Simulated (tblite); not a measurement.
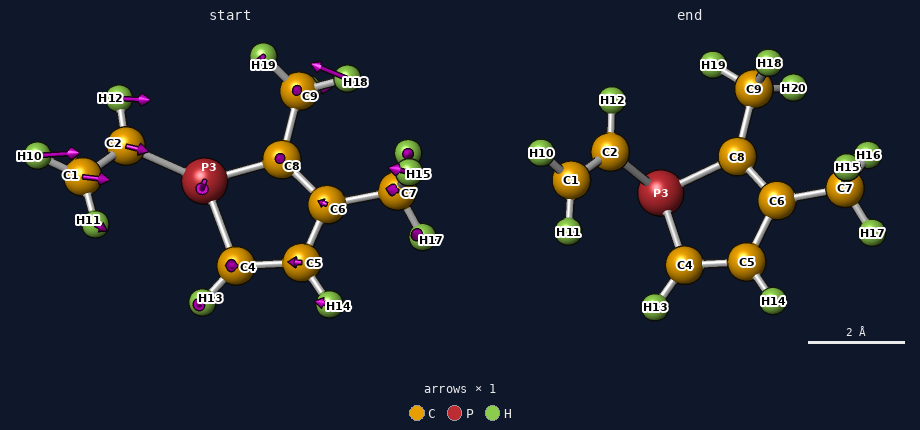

The structure of C$_{8}$H$_{11}$P before (left) and after (right) a relaxation, at one scale. The purple arrows give the displacements, at their true length.

Style: ball-and-stick. Shown at a tilt.

The calculation used tblite, GFN2-xTB geometry optimisation, gas phase. 

What changed between the two?

Answer. The largest move after the best rigid fit is that of H10, 1.13 Å. Largest moves by element: H 1.13 Å, P 0.71 Å, C 0.65 Å. Near-neighbour distances that change, for instance: P3–C4 1.961 → 1.801 Å, P3–C8 1.672 → 1.819 Å, C5–C6 1.351 → 1.445 Å, C9–H18 1.133 → 1.091 Å. Bond angles that change, for instance: C2–P3–C8 138.3° → 99.0°, C2–P3–C4 126.5° → 103.7°, P3–C8–C6 118.9° → 110.6°. Among other motions, torsion angles change about C8–C9 by about 35°. After 126 geometry steps the energy has fallen by 1.922 eV.
